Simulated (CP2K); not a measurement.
# NEXAFS of 2-ethynylpyridine from linear-response TDDFT, part 2 of 2

Where do the core excitations of 2-ethynylpyridine lie (N K edge), and which settings decide that?

CP2K 2026.2; core excitations of 2-ethynylpyridine by linear-response TDDFT with core-valence separation.

So far. Step 2 (Geometry): The optimisation converged. Bond lengths (Å): C1–C2 1.214, C2–C3 1.432, C3–C4 1.409, C3–N8 1.356, C4–C5 1.393, C5–C6 1.396, C6–C7 1.399, C7–N8 1.341, C–H 1.069 to 1.093. Step 4 (GW2X correction, N K edge): Against PBEh(45%) in aug-cc-pVDZ, the leading line moves by +4.64 eV, to 399.31 eV.

### Step 5. Another basis, N K edge

Level of this step: core excitations by linear-response TDDFT with core-valence separation, all-electron GAPW, PBEh(45%) (CP2K).

Changed: basis from aug-cc-pVDZ to pc-2.

run.inp

```
&GLOBAL
  PROJECT mol
  RUN_TYPE ENERGY
  PRINT_LEVEL LOW
  PREFERRED_DIAG_LIBRARY SCALAPACK
&END GLOBAL
&FORCE_EVAL
  &DFT
    BASIS_SET_FILE_NAME EMSL_BASIS_SETS
    POTENTIAL_FILE_NAME POTENTIAL
    AUTO_BASIS RI_XAS MEDIUM
    CHARGE 0
    &MGRID
      CUTOFF 300
      REL_CUTOFF 50
      NGRIDS 5
    &END MGRID
    &QS
      METHOD GAPW
    &END QS
    &POISSON
      PERIODIC NONE
      PSOLVER WAVELET
    &END POISSON
    &SCF
      SCF_GUESS ATOMIC
      EPS_SCF 1.0E-07
      MAX_SCF 60
    &END SCF
    &XC
      &XC_FUNCTIONAL
        &HYB_GGA_XC_PBEH
          _BETA 0.45
        &END HYB_GGA_XC_PBEH
      &END XC_FUNCTIONAL
      &HF
        FRACTION 0.45
        &MEMORY
          MAX_MEMORY 4800
        &END MEMORY
      &END HF
    &END XC
    &XAS_TDP
      &DONOR_STATES
        DEFINE_EXCITED BY_INDEX
        ATOM_LIST 8
        STATE_TYPES 1s
        N_SEARCH 8
        LOCALIZE
      &END DONOR_STATES
      TAMM_DANCOFF T
      N_EXCITED 30
      GRID N 150 200
      &KERNEL
        RI_REGION 3
        &XC_FUNCTIONAL
          &HYB_GGA_XC_PBEH
            _BETA 0.45
          &END HYB_GGA_XC_PBEH
        &END XC_FUNCTIONAL
        &EXACT_EXCHANGE
          FRACTION 0.45
        &END EXACT_EXCHANGE
      &END KERNEL
    &END XAS_TDP
    &LOCALIZE
    &END LOCALIZE
  &END DFT
  &SUBSYS
    &CELL
      ABC 16 16 16
      PERIODIC NONE
    &END CELL
    &TOPOLOGY
      &CENTER_COORDINATES
      &END CENTER_COORDINATES
    &END TOPOLOGY
    &COORD
      C     3.272574   -0.699290   -0.412241
      C     2.079331   -0.513988   -0.285740
      C     0.678194   -0.269591   -0.118092
      C     0.217403    1.037387    0.135234
      C    -1.149730    1.245426    0.302575
      C    -2.011046    0.150001    0.219476
      C    -1.459785   -1.110231   -0.036319
      N    -0.150162   -1.339977   -0.208124
      H     4.320272   -0.879585   -0.528624
      H     0.929941    1.858386    0.196632
      H    -1.534724    2.246512    0.496015
      H    -3.086753    0.264240    0.348109
      H    -2.105516   -1.989288   -0.108902
    &END COORD
    &KIND C
      BASIS_SET pc-2
      POTENTIAL ALL
    &END KIND
    &KIND N
      BASIS_SET pc-2
      POTENTIAL ALL
    &END KIND
    &KIND H
      BASIS_SET pc-2
      POTENTIAL ALL
    &END KIND
  &END SUBSYS
&END FORCE_EVAL
```

The run is started by

```console
OMP_NUM_THREADS=2 cp2k.psmp -i run.inp -o run.out
```

Numbers of over 12 decimals in the logs are rounded to 6 here.

Log:

```text
 [... SCF ...]
 Total energy:                                              -324.172738
 [...]
  # Start of calculations for donor state of type 1s for atom   8 of kind N
    The following localized MO(s) have been associated with the donor state(s)
    based on the overlap with the components of a minimal STO basis:
                                             Spin   MO index     overlap(sum)
                                                1          1          0.99873
    The next best overlap for spin 1 is 0.00000 for MO with index    1
    Mulliken population analysis retricted to the associated MO(s) yields:
                                                  Spin  MO index     charge
                                                     1         1      0.999
    Calculations done:
    First singlet XAS excitation energy (eV):                394.211639
  !===========================================================================!
  !     End of TDDFPT driven X-rays absorption spectroscopy calculations      !
  !===========================================================================!
 ENERGY| Total FORCE_EVAL ( QS ) energy [hartree]           -324.172738
```

Run time: 2.7 min. Hardware: 2 threads of Arm Neoverse V2, shared host; peak memory 5.5 GiB.

Against PBEh(45%) in aug-cc-pVDZ, the leading line moves by -0.46 eV, to 394.21 eV; the strength of N8's goes from 0.0509 to 0.0537. The next line of N8 over the strength cut lies 5.20 eV higher, against 5.15.

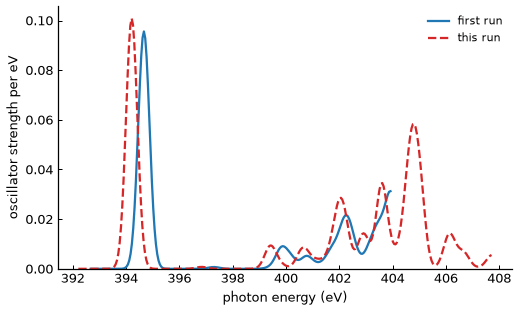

This run beside the first.

### Step 6. A changed run, N K edge

In this try the input is made faulty on purpose, to show what that does.

run.inp

```
&GLOBAL
  PROJECT mol
  RUN_TYPE ENERGY
  PRINT_LEVEL LOW
  PREFERRED_DIAG_LIBRARY SCALAPACK
&END GLOBAL
&FORCE_EVAL
  &DFT
    BASIS_SET_FILE_NAME EMSL_BASIS_SETS
    POTENTIAL_FILE_NAME POTENTIAL
    AUTO_BASIS RI_XAS MEDIUM
    CHARGE 0
    &MGRID
      CUTOFF 300
      REL_CUTOFF 50
      NGRIDS 5
    &END MGRID
    &QS
      METHOD GAPW
    &END QS
    &POISSON
      PERIODIC NONE
      PSOLVER WAVELET
    &END POISSON
    &SCF
      SCF_GUESS RESTART
      EPS_SCF 1.0E-07
      MAX_SCF 60
    &END SCF
    &XC
      &XC_FUNCTIONAL
        &HYB_GGA_XC_PBEH
          _BETA 0.45
        &END HYB_GGA_XC_PBEH
      &END XC_FUNCTIONAL
      &HF
        FRACTION 0.45
        &MEMORY
          MAX_MEMORY 4800
        &END MEMORY
      &END HF
    &END XC
    &XAS_TDP
      &DONOR_STATES
        DEFINE_EXCITED BY_INDEX
        ATOM_LIST 8
        STATE_TYPES 1s
        N_SEARCH 8
        LOCALIZE
      &END DONOR_STATES
      TAMM_DANCOFF T
      N_EXCITED 30
      GRID N 150 200
      &KERNEL
        RI_REGION 3
        &XC_FUNCTIONAL
          &HYB_GGA_XC_PBEH
            _BETA 0.45
          &END HYB_GGA_XC_PBEH
        &END XC_FUNCTIONAL
      &END KERNEL
    &END XAS_TDP
    &LOCALIZE
    &END LOCALIZE
  &END DFT
  &SUBSYS
    &CELL
      ABC 16 16 16
      PERIODIC NONE
    &END CELL
    &TOPOLOGY
      &CENTER_COORDINATES
      &END CENTER_COORDINATES
    &END TOPOLOGY
    &COORD
      C     3.272574   -0.699290   -0.412241
      C     2.079331   -0.513988   -0.285740
      C     0.678194   -0.269591   -0.118092
      C     0.217403    1.037387    0.135234
      C    -1.149730    1.245426    0.302575
      C    -2.011046    0.150001    0.219476
      C    -1.459785   -1.110231   -0.036319
      N    -0.150162   -1.339977   -0.208124
      H     4.320272   -0.879585   -0.528624
      H     0.929941    1.858386    0.196632
      H    -1.534724    2.246512    0.496015
      H    -3.086753    0.264240    0.348109
      H    -2.105516   -1.989288   -0.108902
    &END COORD
    &KIND C
      BASIS_SET aug-cc-pVDZ
      POTENTIAL ALL
    &END KIND
    &KIND N
      BASIS_SET aug-cc-pVDZ
      POTENTIAL ALL
    &END KIND
    &KIND H
      BASIS_SET aug-cc-pVDZ
      POTENTIAL ALL
    &END KIND
  &END SUBSYS
&END FORCE_EVAL
```

Log:

```text
 [... SCF ...]
 Total energy:                                              -324.099017
 [...]
  # Start of calculations for donor state of type 1s for atom   8 of kind N
    The following localized MO(s) have been associated with the donor state(s)
    based on the overlap with the components of a minimal STO basis:
                                             Spin   MO index     overlap(sum)
                                                1          1          0.99063
    The next best overlap for spin 1 is 0.00000 for MO with index    1
    Mulliken population analysis retricted to the associated MO(s) yields:
                                                  Spin  MO index     charge
                                                     1         1      0.990
    Calculations done:
    First singlet XAS excitation energy (eV):                400.125056
  !===========================================================================!
  !     End of TDDFPT driven X-rays absorption spectroscopy calculations      !
  !===========================================================================!
 ENERGY| Total FORCE_EVAL ( QS ) energy [hartree]           -324.099017
```

Run time: 38 s. Hardware: 2 threads; peak memory 3.5 GiB.

The input has a fault: exact exchange is left out of the kernel though the ground state has it. Against PBEh(45%) in aug-cc-pVDZ, the leading line moves by +5.45 eV, to 400.12 eV; the strength of N8's goes from 0.0509 to 0.0071, so the two may not be the same state. The next line of N8 over the strength cut lies 0.62 eV higher, against 5.15.

Exact exchange in the kernel carries most of the electron–hole attraction. Without it the lines fall back towards bare orbital-energy differences, higher up and mixed.

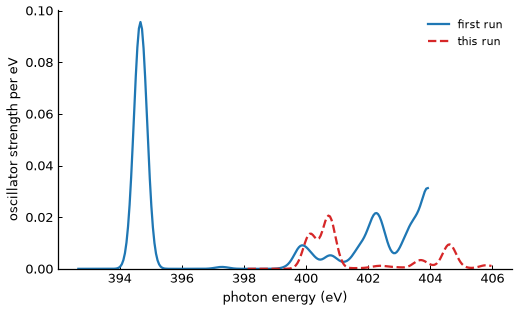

This run beside the first.

### Step 7. The N K edge level by level

| level | exact exchange (%) | N8 (eV) |
| --- | --- | --- |
| PBEh(45%) | 45 | 394.67 |
| PBEh(45%) + GW2X | 45 | 399.31 |

Leading lines.

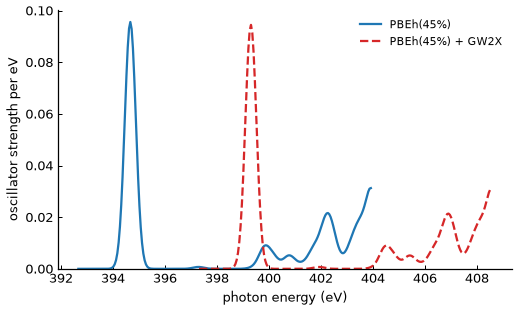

The spectrum at each level.

### Step 8. Summary of results

* N 1s ionisation energy, PBEh(45%) + GW2X: N8 405.48 eV
* N K edge, leading lines, PBEh(45%) + GW2X: N8 399.31 eV

What this shows: Lines are vertical, at one geometry, with no vibrational structure. GW2X ionisation energies and lines can be off by 1 to 2 eV either way, and a good line position may hide errors that cancel. These values hold no scalar relativity, about 0.2 eV for N 1s. Rydberg lines, and the discretised continuum above threshold, depend on the basis and the box.

[Banner, clock and machine lines of the logs are left out without a mark of their own.]

[Logs are printed without paths, hosts, clocks, repeated set-up lines and the standing remarks that a program may print on its own settings, such as how far it seeks lower states.]

[Hosts, paths, dates, database ids (printed as entryN), source tags and the programs' standing remarks are cut or masked in the printed files.]
